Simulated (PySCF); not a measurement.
## Run report: C₄H₅BrGaS (charge −1), NMR shielding calculation

- system: C₄H₅BrGaS, charge −1
- method: GIAO KT3/pcSseg-1 NMR shielding, non-relativistic, gas phase (PySCF 2.14.0)

The geometry comes from this level: GFN2-xTB. It belongs to a series of runs on one base structure; here: KT3/pcSseg-1; grid level 1. Figures and captions count atoms from 1; the log counts them from 0 in places.

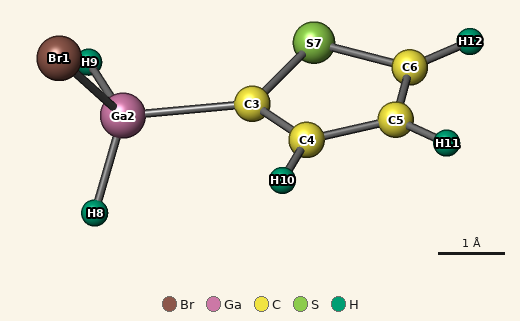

**Figure 1.** The structure (ball-and-stick view, seen at a tilt; atoms are numbered from 1 in the order of the input). Sticks mark near contacts. Bond lengths as drawn: Br–Ga 2.30 Å, C–C 1.36 to 1.41 Å, C–Ga 2.01 Å, C–H 1.07 to 1.08 Å, C–S 1.72 to 1.74 Å and Ga–H 1.55 to 1.56 Å.

## Input
```
{"job": {"kind": "nmr", "xc": "KT3", "basis": "pcSseg-1", "pop": false, "grid": 1}, "charge": -1, "multiplicity": 1}
Br     2.984300     1.884858     0.859214
Ga     2.297401    -0.179777     0.123136
C      0.288220    -0.166072     0.100143
C     -0.575828     0.597296    -0.632786
C     -1.944939     0.311298    -0.427445
C     -2.131635    -0.684068     0.473995
S     -0.631176    -1.277852     1.076870
H      2.883398    -0.337950    -1.313244
H      2.857771    -1.227319     1.125232
H     -0.226040     1.364749    -1.310332
H     -2.750104     0.825850    -0.929378
H     -3.050168    -1.111697     0.828567
```

The first line tells a small driver script what to run in PySCF; the rest is the geometry in Å.

Machine: 1 CPU thread, shared host.

Run as:
```bash
OMP_NUM_THREADS=1 python <driver script> task.json out
```

## The program's output
```
final grid: 54144 points
cycle   1  E = -5074.2950807759  dE = -8.634e-01  |g| = 9.017e-01  |ddm| = 3.739e+00
cycle   2  E = -5074.0652552273  dE =  2.298e-01  |g| = 1.238e+00  |ddm| = 2.210e+00
cycle   3  E = -5074.3587553165  dE = -2.935e-01  |g| = 4.319e-01  |ddm| = 1.844e+00
cycle   4  E = -5074.4019939209  dE = -4.324e-02  |g| = 2.252e-01  |ddm| = 6.933e-01
cycle   5  E = -5074.4137699491  dE = -1.178e-02  |g| = 5.782e-02  |ddm| = 2.689e-01
cycle   6  E = -5074.4145587086  dE = -7.888e-04  |g| = 3.012e-02  |ddm| = 1.048e-01
cycle   7  E = -5074.4148001846  dE = -2.415e-04  |g| = 9.538e-03  |ddm| = 4.082e-02
cycle   8  E = -5074.4148222472  dE = -2.206e-05  |g| = 2.097e-03  |ddm| = 9.904e-03
cycle   9  E = -5074.4148232853  dE = -1.038e-06  |g| = 8.402e-04  |ddm| = 3.065e-03
cycle  10  E = -5074.4148234221  dE = -1.367e-07  |g| = 1.216e-04  |ddm| = 8.158e-04
cycle  11  E = -5074.4148234253  dE = -3.254e-09  |g| = 2.983e-05  |ddm| = 1.759e-04
cycle  12  E = -5074.4148234255  dE = -2.055e-10  |g| = 8.328e-06  |ddm| = 4.237e-05
converged SCF energy = -5074.4148234255

GIAO shielding tensors (ppm)
atom      isotropic    diamagn.    paramagn.     s11        s22        s33       span
  0 Br    2907.735    3130.965    -223.230   2775.044   2899.965   3048.197    273.153
  1 Ga    1500.590    2637.871   -1137.281   1459.562   1497.106   1545.102     85.540
  2 C       25.976     257.423    -231.447    -66.878     -4.350    149.154    216.032
  3 C       60.394     248.901    -188.508    -21.169     63.564    138.786    159.955
  4 C       69.164     251.623    -182.458     -7.677     67.420    147.749    155.426
  5 C       68.712     259.841    -191.130     -9.402     72.122    143.415    152.817
  6 S      282.709    1059.611    -776.902    130.252    321.418    396.458    266.206
  7 H       27.405      28.156      -0.751     20.838     22.821     38.554     17.716
  8 H       27.567      28.086      -0.518     20.260     23.664     38.778     18.517
  9 H       24.499      32.565      -8.065     20.388     24.215     28.895      8.507
 10 H       25.023      31.959      -6.936     22.238     25.100     27.731      5.493
 11 H       25.218      32.222      -7.004     22.571     24.299     28.783      6.212
```

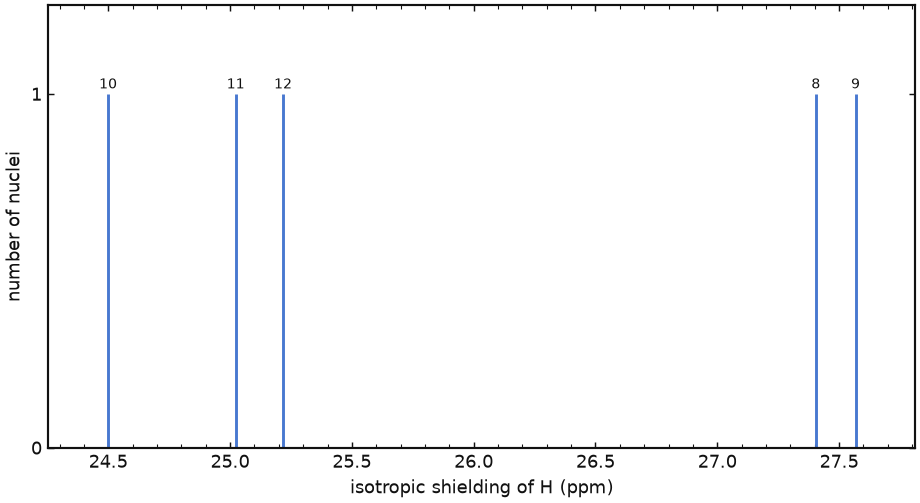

**Figure 2.** Isotropic shieldings of the hydrogen nuclei in this fixed geometry, labelled by atom number; shielding grows to the right, so chemical shift grows to the left. The least shielded is H10 (24.5 ppm), the most shielded H9 (27.6 ppm).

## Summary

- outcome: converged
- total energy: −5074.414823 hartree
- HOMO: −1.48 eV
- LUMO: 2.60 eV
- isotropic shielding, Br: 2907.7 ppm
- isotropic shielding, Ga: 1500.6 ppm
- isotropic shielding, C: 26.0 to 69.2 ppm
- isotropic shielding, S: 282.7 ppm
- isotropic shielding, H: 24.5 to 27.6 ppm
- wall time: 47 s
- peak memory: 0.85 GiB

Settings chosen away from the usual ones: KT3/pcSseg-1; grid level 1. Spin–orbit coupling is left out, which matters for the heavy atoms.

Hardware used: one thread of Arm Neoverse N1. The machine was shared with other jobs.
